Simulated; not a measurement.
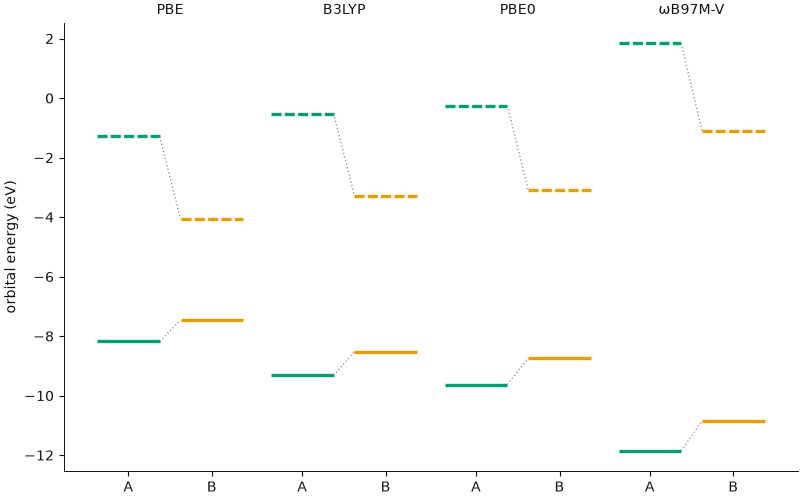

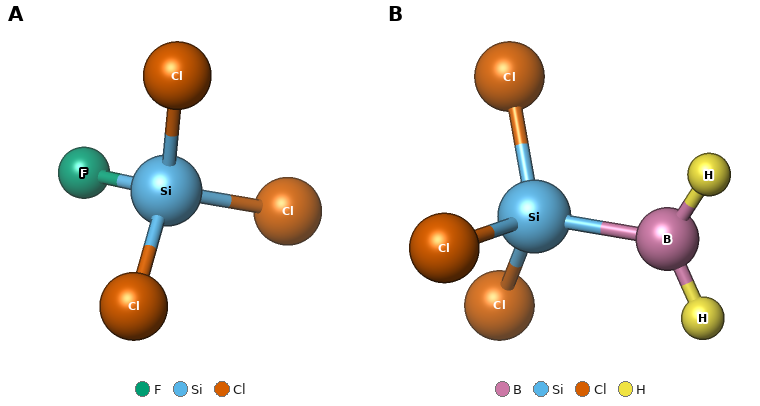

One change: A, SiCl₃F (SMILES F[Si](Cl)(Cl)Cl), becomes B, BSiH₂Cl₃ (SMILES B[Si](Cl)(Cl)Cl). F on Si is replaced by BH₂. HOMO (solid) and LUMO (dashed) computed in def2-TZVPP at PBE0-D4/def2-TZVP geometries, both minima by their frequencies, gas phase. Empty levels above zero depend strongly on the basis.

What does the change do to HOMO and LUMO?

PBE: the HOMO rises by 0.72 eV, the LUMO falls by 2.78 eV, and the separation goes from 6.89 to 3.39 eV. B3LYP: the HOMO rises by 0.80 eV, the LUMO falls by 2.76 eV, and the separation goes from 8.80 to 5.24 eV. PBE0: the HOMO rises by 0.89 eV, the LUMO falls by 2.84 eV, and the separation goes from 9.37 to 5.64 eV. ωB97M-V: the HOMO rises by 1.01 eV, the LUMO falls by 2.94 eV, and the separation goes from 13.70 to 9.75 eV.

Do the functionals agree on the effect?

They agree on the direction for both levels; the HOMO shift lies between 0.72 and 1.01 eV and the LUMO shift between −2.94 and −2.76 eV, while the separations themselves differ by up to 6.8 eV between functionals.
